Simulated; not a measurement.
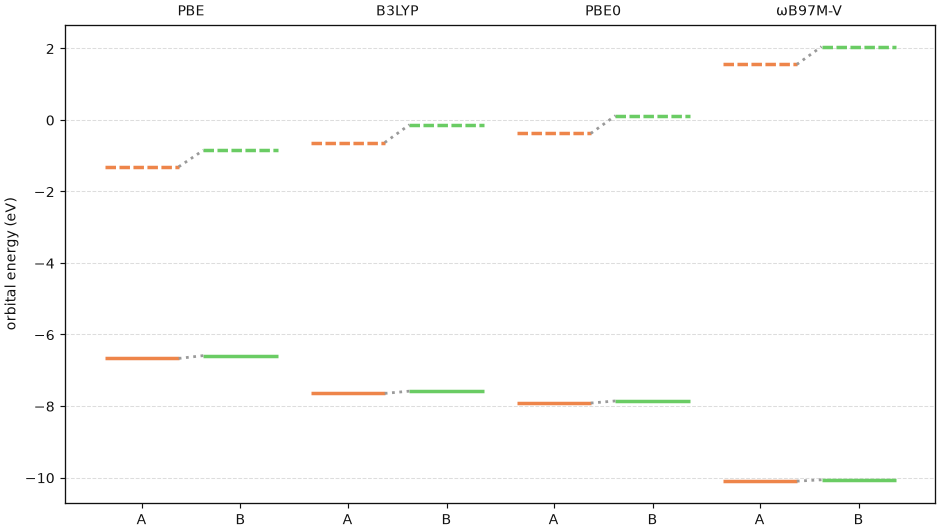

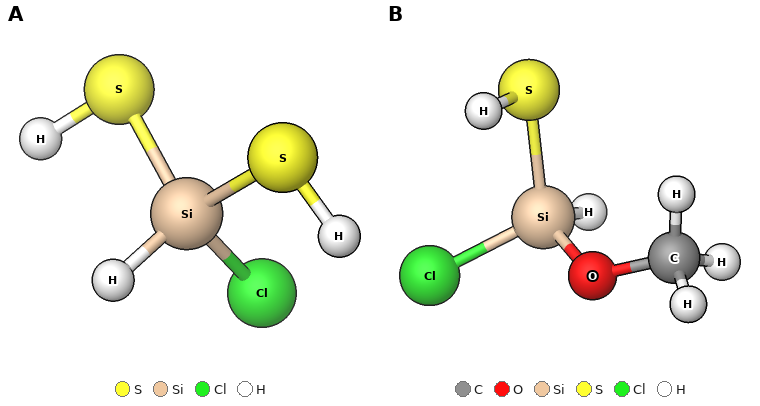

One change: A, SiH₃S₂Cl (SMILES S[SiH](S)Cl), becomes B, CH₅ClOSSi (SMILES CO[Si@H](S)Cl). SH on Si is replaced by CH₃O (bound through O). HOMO (solid) and LUMO (dashed) computed in def2-TZVPP at PBE0-D4/def2-TZVP geometries, both minima by their frequencies, gas phase. Empty levels above zero depend strongly on the basis.

> What does the change do to HOMO and LUMO?

PBE: the HOMO rises by 0.08 eV, the LUMO rises by 0.46 eV, and the separation goes from 5.36 to 5.74 eV. B3LYP: the HOMO rises by 0.06 eV, the LUMO rises by 0.50 eV, and the separation goes from 7.01 to 7.45 eV. PBE0: the HOMO rises by 0.06 eV, the LUMO rises by 0.50 eV, and the separation goes from 7.54 to 7.98 eV. ωB97M-V: the HOMO rises by 0.04 eV, the LUMO rises by 0.50 eV, and the separation goes from 11.65 to 12.11 eV.

> Do the functionals agree on the effect?

They agree on the direction for both levels; the HOMO shift lies between 0.04 and 0.08 eV and the LUMO shift between 0.46 and 0.50 eV, while the separations themselves differ by up to 6.4 eV between functionals.

Known limits of this run: one conformer of each flexible molecule.
